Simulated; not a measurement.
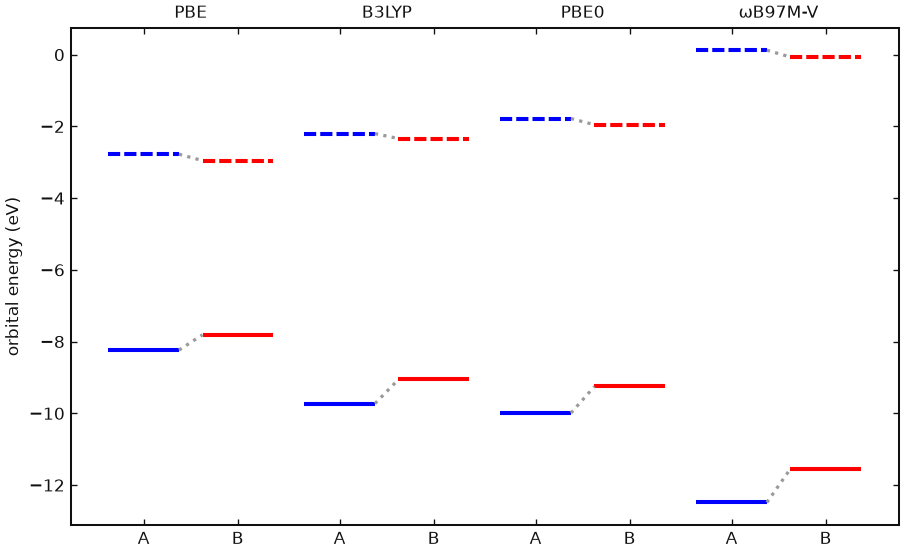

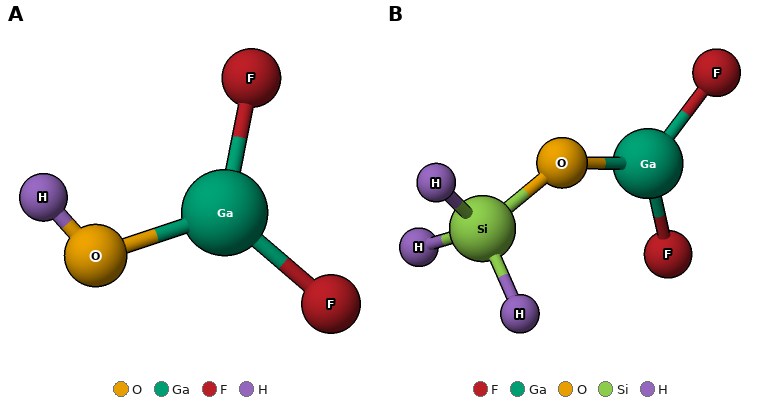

One change: A, GaHOF₂ (SMILES [OH][Ga]([F])[F]), becomes B, GaSiH₃OF₂ (SMILES [F][Ga]([F])[O][SiH3]). H on O is replaced by SiH₃. HOMO (solid) and LUMO (dashed) computed in def2-TZVPP at PBE0-D4/def2-TZVP geometries, both minima by their frequencies, gas phase. Empty levels above zero depend strongly on the basis.

What does the change do to HOMO and LUMO?

Answer. PBE: the HOMO rises by 0.43 eV, the LUMO falls by 0.18 eV, and the separation goes from 5.46 to 4.86 eV. B3LYP: the HOMO rises by 0.67 eV, the LUMO falls by 0.14 eV, and the separation goes from 7.53 to 6.72 eV. PBE0: the HOMO rises by 0.74 eV, the LUMO falls by 0.17 eV, and the separation goes from 8.21 to 7.30 eV. ωB97M-V: the HOMO rises by 0.94 eV, the LUMO falls by 0.19 eV, and the separation goes from 12.61 to 11.48 eV.

Do the functionals agree on the effect?

Answer. They agree on the direction for both levels; the HOMO shift lies between 0.43 and 0.94 eV and the LUMO shift between −0.19 and −0.14 eV, while the separations themselves differ by up to 7.1 eV between functionals.

Note: one conformer of each flexible molecule.
